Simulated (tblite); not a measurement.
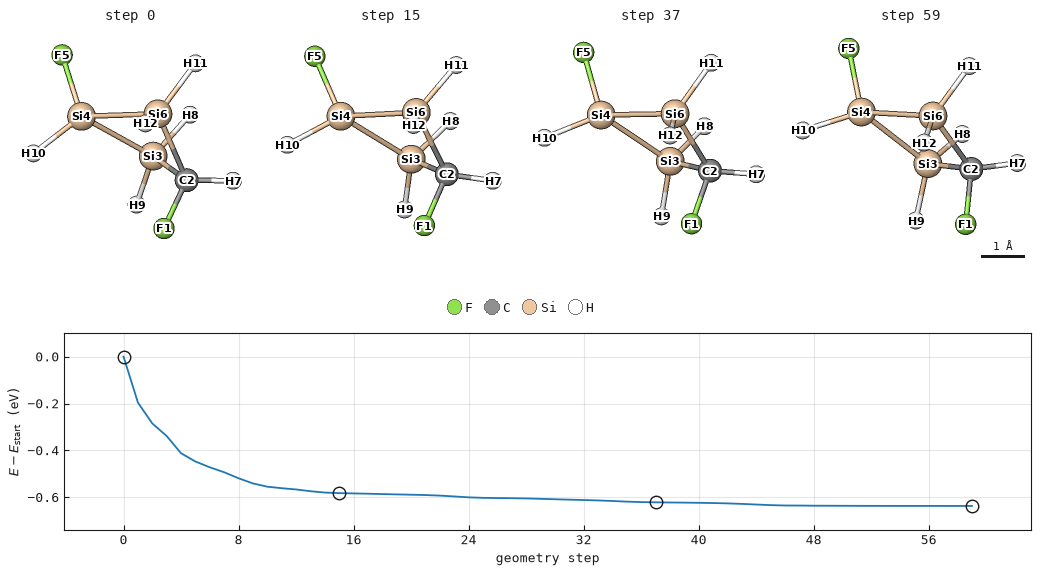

Frames of a relaxation of CH$_{6}$F$_{2}$Si$_{3}$, marked on the history of the run. The picture is a ball-and-stick view, seen from a free direction.

All numbers below come from GFN2-xTB geometry optimisation, gas phase (tblite 0.8.0). 

Question: What happens along the run?

Answer: The energy falls by 0.637 eV in 59 geometry steps. The largest moves after the best rigid fit, 0.63 Å, are those of H8, H10 and H11. By element the largest moves are H 0.63 Å, F 0.52 Å, C 0.30 Å, Si 0.24 Å. Among the contacts that change: Si3–Si6 2.759 → 3.091 Å, Si3–Si4 2.264 → 2.342 Å, Si4–Si6 2.269 → 2.342 Å, F1–C2 1.341 → 1.404 Å. Among the angles between lasting bonds that change: F5–Si4–H10 113.6° → 98.8°, Si3–C2–Si6 91.4° → 104.2°, F1–C2–H7 113.5° → 104.2°. Among other motions, torsion angles change about Si4–Si6 by about 25°, Si3–Si4 by about 25°. Cost: 0.63 s on 1 thread of Arm Neoverse N1, with other jobs on the host. From step 0 to 15: H10 moves most (0.26 Å), energy −0.582 eV. From step 15 to 37: H atoms move most (0.28 Å), energy −0.039 eV. From step 37 to 59: F1 moves most (0.34 Å), energy −0.015 eV.

```json
{"step": "0", "E − E(0), eV": "0.0000"}
{"step": "1", "E − E(0), eV": "-0.1960"}
{"step": "2", "E − E(0), eV": "-0.2852"}
{"step": "3", "E − E(0), eV": "-0.3389"}
{"step": "4", "E − E(0), eV": "-0.4124"}
{"step": "5", "E − E(0), eV": "-0.4476"}
{"step": "6", "E − E(0), eV": "-0.4724"}
{"step": "7", "E − E(0), eV": "-0.4934"}
{"step": "8", "E − E(0), eV": "-0.5191"}
{"step": "9", "E − E(0), eV": "-0.5411"}
{"step": "10", "E − E(0), eV": "-0.5551"}
{"step": "13", "E − E(0), eV": "-0.5743"}
{"step": "15", "E − E(0), eV": "-0.5825"}
{"step": "18", "E − E(0), eV": "-0.5865"}
{"step": "20", "E − E(0), eV": "-0.5892"}
{"step": "23", "E − E(0), eV": "-0.5966"}
{"step": "25", "E − E(0), eV": "-0.6026"}
{"step": "28", "E − E(0), eV": "-0.6051"}
{"step": "31", "E − E(0), eV": "-0.6103"}
{"step": "33", "E − E(0), eV": "-0.6137"}
{"step": "36", "E − E(0), eV": "-0.6207"}
{"step": "38", "E − E(0), eV": "-0.6224"}
{"step": "41", "E − E(0), eV": "-0.6247"}
{"step": "44", "E − E(0), eV": "-0.6311"}
{"step": "46", "E − E(0), eV": "-0.6352"}
{"step": "49", "E − E(0), eV": "-0.6363"}
{"step": "51", "E − E(0), eV": "-0.6367"}
{"step": "54", "E − E(0), eV": "-0.6370"}
{"step": "56", "E − E(0), eV": "-0.6371"}
{"step": "59", "E − E(0), eV": "-0.6372"}
```
